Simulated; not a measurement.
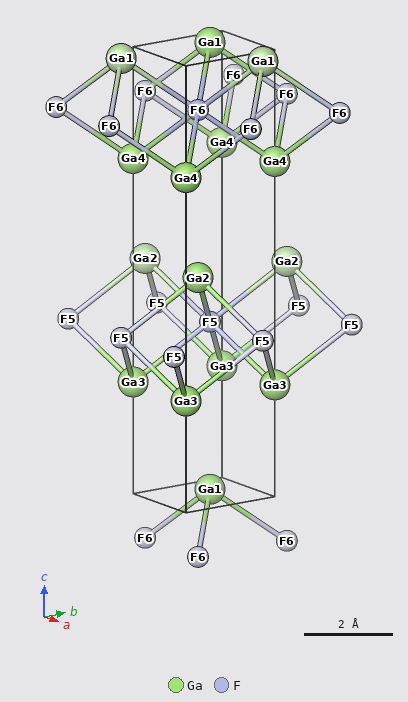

**Figure 1.** The structure (ball-and-stick view of the cell of the calculation, seen slightly off an axis; neighbours outside the cell are drawn fainter; atoms are numbered from 1 in the order of the input). Near neighbours in the crystal (not all of them lie inside the picture): Ga has 3 F at 2.30 Å; F has 6 Ga at 2.30 Å.

# What a change does: single-point calculation on Ga2F

System: Ga2F (P6₃mc, 6 atoms in the cell).
Method of run A: DFT PBE, scalar-relativistic, plane waves, PAW, no spin polarisation.

The structure was made by swapping elements on the sites of another compound; it need not be a known phase. Text and figures count atoms from 1; the logs count them from 0 in places.

## Input file, run A
```yaml
crystal:
  lattice:
    - [3.2887733646, 0.0, 0.0]
    - [-1.6443866823, 2.8481612811, 0.0]
    - [0.0, 0.0, 10.3664461162]
  atoms:
    - { symbol: Ga, position: [0.3333333333, 0.6666666667, 0.0] }
    - { symbol: Ga, position: [0.6666666667, 0.3333333333, 0.5] }
    - { symbol: Ga, position: [0.0, 0.0, 0.25] }
    - { symbol: Ga, position: [0.0, 0.0, 0.75] }
    - { symbol: F, position: [0.3333333333, 0.6666666667, 0.375] }
    - { symbol: F, position: [0.6666666667, 0.3333333333, 0.875] }
basis:
  ecutwfc: 420
kpoints:
  mp_grid: { grid: [6, 6, 2] }
hamiltonian:
  xc: pbe
scf:
  occupations: { method: gaussian, width: 0.1 }
  lower_state_search: "off"
output:
  forces: true
  stress: true
  eigenvalues: true
```

Command:
```bash
dft run input.yaml --threads 1 --pin off --max-ram 2560MiB --backend cpu --events-out ev --progress --plain --runs-dir out
```

Hardware: 1 thread of Arm Neoverse N1, 54 GiB of memory available, shared host.

## Output, shortened to warnings, some set-up lines, iterations and results (run A)
```
Basis set: ecut = 420 eV, 1919 PW (Γ), exchange–correlation on 48×48×144 points (8 copies of the dense FFT grid, shifted against one another)
Symmetry: 12 space group operations
k-points: 14 of 72
Initial density: superposition of atomic densities (neutral atoms: chi_scale 0, normalization atom), corrected by the library's trained network
[...]
SCF iter   1: F=—  HF=-16746.419687 eV  |F-HF|=—  |Δ(HF+E_count)|=         —  Δρ=4.02e-3  dr2=2.51e-2  ethr=1.77e-3  ⟨swp⟩=5.4  Hψ=1886  notcnv=0  defer=2
SCF iter   2: F=—  HF=-16746.416743 eV  |F-HF|=—  |Δ(HF+E_count)|=   2.94e-3  Δρ=2.20e-3  dr2=6.81e-3  ethr=3.80e-5  ⟨swp⟩=1.6  Hψ=697  notcnv=0  defer=2
SCF iter   3: F=—  HF=-16746.416082 eV  |F-HF|=—  |Δ(HF+E_count)|=   6.61e-4  Δρ=5.24e-4  dr2=2.75e-4  ethr=1.03e-5  ⟨swp⟩=2.6  Hψ=869  notcnv=0  defer=1
SCF iter   4: F=—  HF=-16746.416054 eV  |F-HF|=—  |Δ(HF+E_count)|=   2.80e-5  Δρ=2.08e-4  dr2=3.32e-5  ethr=4.17e-7  ⟨swp⟩=2.0  Hψ=967  notcnv=0  defer=1
SCF iter   5: F=—  HF=-16746.416072 eV  |F-HF|=—  |Δ(HF+E_count)|=   1.73e-5  Δρ=8.53e-5  dr2=4.52e-6  ethr=5.03e-8  ⟨swp⟩=2.0  Hψ=953  notcnv=0  defer=1
SCF iter   6: F=—  HF=-16746.416072 eV  |F-HF|=—  |Δ(HF+E_count)|=   1.32e-8  Δρ=2.61e-5  dr2=4.31e-7  ethr=6.85e-9  ⟨swp⟩=2.0  Hψ=967  notcnv=0  defer=1
SCF iter   7: F=-16746.416072 eV  HF=-16746.416072 eV  |F-HF|=3.45e-9  |Δ(HF+E_count)|=   2.99e-7  Δρ=4.84e-6  dr2=2.02e-8  ethr=1.52e-10  ⟨swp⟩=7.2  Hψ=2375  notcnv=0
SCF 1 converged in 7 iterations: F = -16746.416072 eV  dr2 = 2.02e-8
SCF converged after 7 iterations
Free energy (F): -16746.416072 eV
Harris-Foulkes:  -16746.416072 eV  (|F-HF|=3.45e-9)
Internal energy: -16746.404313 eV  (E = F + TS)
E sigma→0 (E₀):  -16746.410193 eV
Entropy (-TS):   -0.011759 eV (-1.960 meV/atom)
Fermi energy:    9.248248 eV
--- Per-component energies (eV) ---
  E_band       = -247.963714
  E_kinetic    = 874.693538
  E_local      = -8638.868243  (includes V_loc(G=0)·N_el)
  E_nonlocal   = 1832.875834
  E_hartree    = 3932.712197
  E_xc         = -438.911620
  E_vxc        = -438.664805  (∫ρ·V_xc dr)
  E_paw        = -8336.348184  (= ΣΔE_a)
  E_vpaw       = -1743.424445  (= ΣTr[D̂ρ^β])
  E_aug_tail   = 0.003730  (compensation charges beyond the density's cutoff)
  E_ewald      = -5972.561566
  E_smearing   = -0.011759  (= −TS)
  E_closure    = 0.000000  (closes the sum)
  Σ components = -16746.416072   (vs F -16746.416072, Δ=0.00e0)
--- Forces (eV/Å), atoms counted from 1 ---
  atom   1  Ga    -0.00000000     0.00000000     2.18700224
  atom   2  Ga    -0.00000000    -0.00000000     2.18700224
  atom   3  Ga     0.00000000     0.00000000    -2.30344470
  atom   4  Ga     0.00000000    -0.00000000    -2.30344470
  atom   5  F      0.00000000     0.00000000     0.11638041
  atom   6  F     -0.00000000    -0.00000000     0.11638041
  max |Σ_I F_I| component: 1.24e-4 eV/Å
--- Stress (GPa, compression-positive) ---
       11.992181      -0.000000       0.000000
       -0.000000      11.992181      -0.000000
        0.000000      -0.000000      14.249878
  P = ⅓ Tr σ = 12.7447 GPa (127.447 kbar)
```

For run B the input was changed thus:
```diff
-    - { symbol: F, position: [0.3333333333, 0.6666666667, 0.375] }
-    - { symbol: F, position: [0.6666666667, 0.3333333333, 0.875] }
+    - { symbol: F, position: [0.3333333333, 0.6666666667, 0.375], spin: 1.0 }
+    - { symbol: F, position: [0.6666666667, 0.3333333333, 0.875], spin: 1.0 }
+  populations: true
+magnetization:
+  spin_polarized: true
```

Predict how the results change.

The energy is the same within 0.01 meV per atom. With spin allowed, the absolute moment of the cell comes to 0.00 μB. The SCF takes 16 iterations against 7. On the same kind of shared host run B took about 4.7 times as long. The two runs start from different initial densities, which also moves the count.

## Output, shortened to warnings, some set-up lines, iterations and results (run B)
```
WARN: the starting moments were not kept: the SCF closed with an absolute magnetisation of 1.1e-5 μB, where they sum to 2 μB in size (2 sites). That is at most 0.1 of that sum. Measured as dr2_m measures the in/out step, that magnetisation stands 5.7e-12 eV from none, at or under the dr2_threshold of 1.0e-7 eV: it is no larger than a step whose dr2_m would equal this threshold. The system may …
Basis set: ecut = 420 eV, 1919 PW (Γ), exchange–correlation on 48×48×144 points (8 copies of the dense FFT grid, shifted against one another)
Symmetry: 12 space group operations
k-points: 14 of 72
Initial density: superposition of atomic densities (chi_scale 0.1, normalization cell, long waves kept (reshape's long-wave potential 0.73 eV rms))
[...]
SCF iter   1: F=—  HF=-16766.906893 eV  |F-HF|=—  |Δ(HF+E_count)|=         —  Δρ=1.97e-1 (↑1.97e-1 ↓1.29e-1)  dr2=1.30e2  dr2_m=1.16e0  M=0.292 μB ∫|m|=0.901 μB  β_m=0.30  …
SCF iter   2: F=—  HF=-16749.873007 eV  |F-HF|=—  |Δ(HF+E_count)|=    1.70e1  Δρ=5.40e-2 (↑5.40e-2 ↓3.65e-2)  dr2=1.40e1  dr2_m=9.57e-1  M=0.215 μB ∫|m|=0.397 μB  β_m=0.30  …
SCF iter   3: F=—  HF=-16747.780169 eV  |F-HF|=—  |Δ(HF+E_count)|=    2.09e0  Δρ=3.72e-2 (↑3.23e-2 ↓3.72e-2)  dr2=5.23e0  dr2_m=6.50e-1  M=0.057 μB ∫|m|=0.310 μB  β_m=0.30  …
SCF iter   4: F=—  HF=-16746.304112 eV  |F-HF|=—  |Δ(HF+E_count)|=    1.48e0  Δρ=2.74e-2 (↑1.82e-2 ↓2.74e-2)  dr2=2.33e-1  dr2_m=3.93e-1  M=0.079 μB ∫|m|=0.201 μB  β_m=0.30  …
SCF iter   5: F=—  HF=-16746.347047 eV  |F-HF|=—  |Δ(HF+E_count)|=   4.29e-2  Δρ=1.73e-2 (↑1.73e-2 ↓1.53e-2)  dr2=6.85e-2  dr2_m=2.25e-1  M=0.051 μB ∫|m|=0.161 μB  β_m=0.30  …
[... 7 lines ...]
SCF iter  13: F=-16746.416072 eV  HF=-16746.416072 eV  |F-HF|=1.48e-8  |Δ(HF+E_count)|=   4.28e-8  Δρ=4.53e-6 (↑3.42e-6 ↓4.53e-6)  dr2=1.70e-8  dr2_m=1.05e-8  M=0.000 μB …
SCF iter  14: F=-16746.416072 eV  HF=-16746.416072 eV  |F-HF|=7.31e-9  |Δ(HF+E_count)|=   5.65e-8  Δρ=1.81e-6 (↑1.45e-6 ↓1.81e-6)  dr2=2.74e-9  dr2_m=1.91e-9  M=0.000 μB …
SCF iter  15: F=-16746.416072 eV  HF=-16746.416072 eV  |F-HF|=7.28e-10  |Δ(HF+E_count)|=   1.32e-8  Δρ=4.98e-7 (↑4.58e-7 ↓4.98e-7)  dr2=1.30e-10  dr2_m=1.77e-10  M=0.000 μB …
SCF iter  16: F=-16746.416072 eV  HF=-16746.416072 eV  |F-HF|=8.37e-11  |Δ(HF+E_count)|=   1.33e-9  Δρ=1.46e-7 (↑1.46e-7 ↓1.45e-7)  dr2=3.47e-11  dr2_m=8.78e-12  M=0.000 μB …
SCF 1 converged in 16 iterations: F = -16746.416072 eV  dr2 = 3.47e-11
SCF converged after 16 iterations
Magnetization: 0.0000 μB (33.0000 up, 33.0000 down)
Absolute magnetization: 0.0000 μB (∫|ρ↑−ρ↓|, with the PAW one-centre terms)
Spin contamination: 0.0000 ħ² per cell (⟨S²⟩ above its minimum at these occupations)
Per-site moments (μB) at R_I (Å): [(1.6401471135149322e-7, 0.948252716966244), (1.6401471142841297e-7, 0.9482527169662444), (5.945108492499225e-7, 0.9482527169662441), (5.945108491362746e-7, 0.9482527169662446), (2.396593803092211e-7, 0.9482527169662441), (2.3965938033567444e-7, 0.948252716966244)]
Free energy (F): -16746.416072 eV
Harris-Foulkes:  -16746.416072 eV  (|F-HF|=8.37e-11)
Internal energy: -16746.404313 eV  (E = F + TS)
E sigma→0 (E₀):  -16746.410193 eV
Entropy (-TS):   -0.011759 eV (-1.960 meV/atom)
Fermi energy:    9.248250 eV
--- Per-component energies (eV) ---
  E_band       = -247.961856
  E_kinetic    = 874.693338
  E_local      = -8638.864575  (includes V_loc(G=0)·N_el)
  E_nonlocal   = 1832.875601
  E_hartree    = 3932.709244
  E_xc         = -438.911690
  E_vxc        = -438.664907  (∫ρ·V_xc dr)
  E_paw        = -8336.348396  (= ΣΔE_a)
  E_vpaw       = -1743.423476  (= ΣTr[D̂ρ^β])
  E_aug_tail   = 0.003730  (compensation charges beyond the density's cutoff)
  E_ewald      = -5972.561566
  E_smearing   = -0.011759  (= −TS)
  E_closure    = -0.000000  (closes the sum)
  Σ components = -16746.416072   (vs F -16746.416072, Δ=0.00e0)
--- Forces (eV/Å), atoms counted from 1 ---
  atom   1  Ga    -0.00000000     0.00000000     2.18701987
  atom   2  Ga    -0.00000000    -0.00000000     2.18701987
  atom   3  Ga     0.00000000     0.00000000    -2.30345432
  atom   4  Ga     0.00000000     0.00000000    -2.30345432
  atom   5  F      0.00000000     0.00000000     0.11642931
  atom   6  F      0.00000000    -0.00000000     0.11642931
  max |Σ_I F_I| component: 1.03e-5 eV/Å
--- Stress (GPa, compression-positive) ---
       11.992208      -0.000000       0.000000
       -0.000000      11.992208      -0.000000
        0.000000      -0.000000      14.249954
  P = ⅓ Tr σ = 12.7448 GPa (127.448 kbar)
--- Löwdin populations: 6 sites ---
  site symbol       q [e]    m [muB]
     0     Ga     12.7672     0.0000
     1     Ga     12.7672     0.0000
     2     Ga     12.7971     0.0000
     3     Ga     12.7971     0.0000
     4      F      7.3725     0.0000
     5      F      7.3725     0.0000
  spilling = 0.001914 (of n_electrons = 66.000000)
```

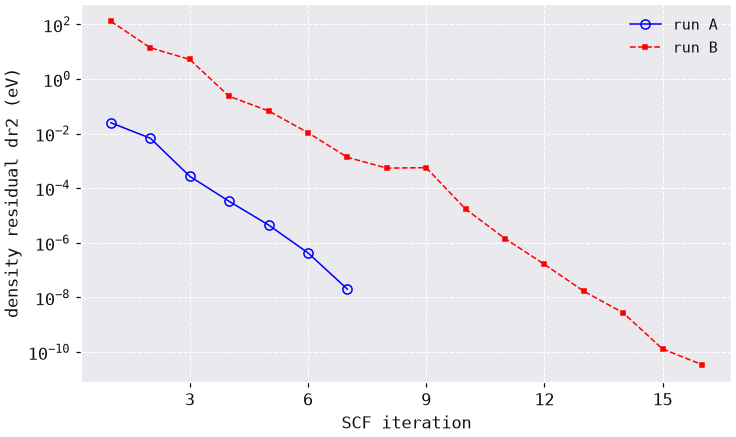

**Figure 2.** Convergence of the two runs: density residual dr2 against the SCF iteration. Run A takes 7 iterations in all, and run B takes 16.

## The two runs side by side

```csv
quantity,run A,run B
outcome,converged,converged
free energy per atom (eV),−2791.0693,−2791.0693
"energy per atom, smearing taken to zero (eV)",−2791.0684,−2791.0684
gap on the mesh (eV),0.00,0.00
pressure (GPa),12.74,12.74
largest force (eV/Å),2.303,2.303
SCF iterations,7,16
irreducible k-points,14,14
plane waves at Γ,1919,1919
net moment of the cell (μB),–,0.00
absolute moment of the cell (μB),–,0.00
wall time (shared host),7.6 s,36 s
```

For both runs: The cell is under a pressure of 12.7 GPa at this level, so it is not at its equilibrium volume. For run B: Warnings: some starting moments were not kept.
